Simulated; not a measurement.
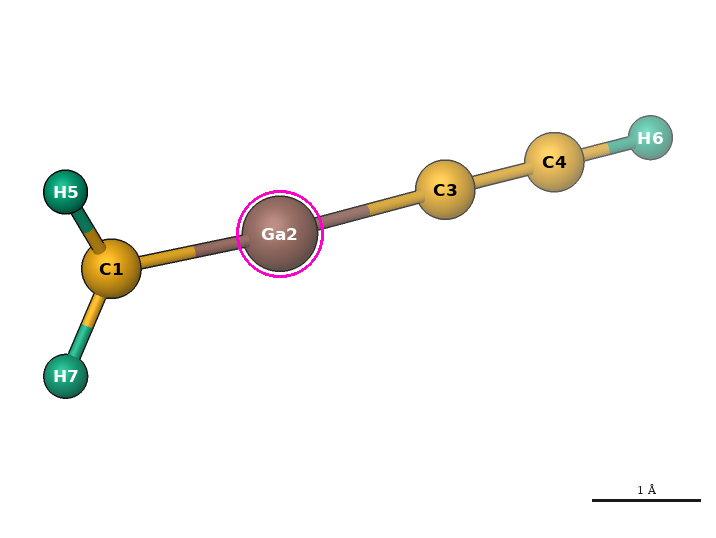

Orthographic view. Distant atoms are faded towards the background colour. The geometry was computed by an optimisation with PBE0-D4/def2-TZVP. No frequency run is at hand to confirm it as a minimum.

Question: Which atoms are bonded to the circled atom?

Answer: The circled atom is Ga2; it is bonded to C1, C3.

Question: Which atom is farthest from the viewer?

Answer: H6, 1.9 Å behind the mean position.

Question: What is the shortest path along bonds from the circled atom to H6?

Answer: Ga2–C3–C4–H6, 3 bonds; through space the two are 4.14 Å apart.

Question: Which atom is nearest the viewer?

Answer: H5, 1.7 Å in front of the mean position.

Run time: a run of the PBE0-D4/def2-TZVP calculation behind this (7 atoms in its input) took 50 s on 2 threads of Intel Xeon Platinum 8259CL. The host was shared, so the time is rough. The program was a development build.
